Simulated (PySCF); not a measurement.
# C4H4F2S (SMILES FCSC1=C(F)C1): what the fields show

Input file:

```
{"job": {"kind": "nmr", "xc": "PBE0", "basis": "pcSseg-1"}, "charge": 0, "multiplicity": 1}
F      1.808115    -1.471388    -0.564564
C      1.955673    -0.185906    -0.150721
S      1.039035     0.129242     1.394232
C     -0.545222     0.154954     0.731612
C     -1.840338     0.147809     0.820226
F     -2.936637     0.155828     1.550816
C     -1.326206     0.194300    -0.579156
H      3.014224    -0.013423     0.055758
H      1.577418     0.466910    -0.941084
H     -1.363033    -0.695955    -1.198584
H     -1.377604     1.120299    -1.144498
```

Command:

```sh
OMP_NUM_THREADS=1 python probes_run.py task.json out
```

Geometry: GFN2-xTB.

All numbers below come from PySCF 2.14.0, PBE0/pcSseg-1, SCF density, gas phase, non-relativistic.

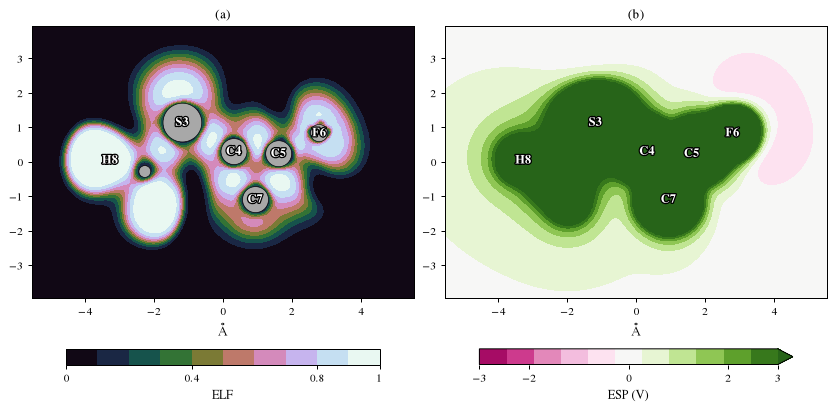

Figure 1. (a) electron localisation function; (b) molecular electrostatic potential on the plane of atoms S3, C4 and C7. Grey discs cover the atomic cores in the ELF map.

What do the fields say about this system?

Answer.
- Atoms in the plane: S, C, F and H.
- C–C (1.30 Å): the ELF peaks at about 0.85 between the atoms: a multiple bond.
- C–F (1.32 Å): the ELF peaks at about 0.85 between the atoms; a shared but strongly polarised pair.
- C–S (1.72 Å): the ELF peaks at about 0.90 between the atoms: localised, covalent bonding.
- C–C (1.49 Å): the ELF peaks at about 0.85 between the atoms; localised, covalent bonding.
- The ELF also peaks beside F6 and S3, away from the bonds: lone-pair regions.
- In this plane, outside the dense part of the molecule, the potential is most negative (−0.5 V) near F6.

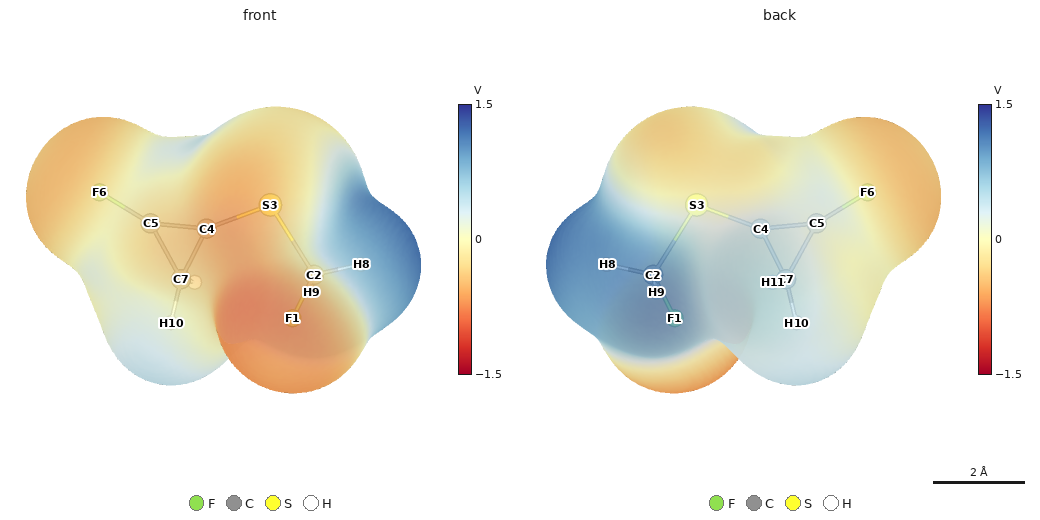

Figure 2. The molecular electrostatic potential painted on the density surface at 0.001 e/bohr³, seen from the front and from behind; red is negative and blue positive.

Describe the electrostatic potential map.

Answer. The most negative region (about −0.8 V) lies over F1, the most positive (about +1.2 V) over H8.

Time and hardware: the PBE0/pcSseg-1 NMR shielding run behind this (11 atoms in its input) took 16 s (wall time) on one thread of Arm Neoverse V2, with a peak memory of 0.71 GiB. The host was shared with other jobs, which can slow a run.
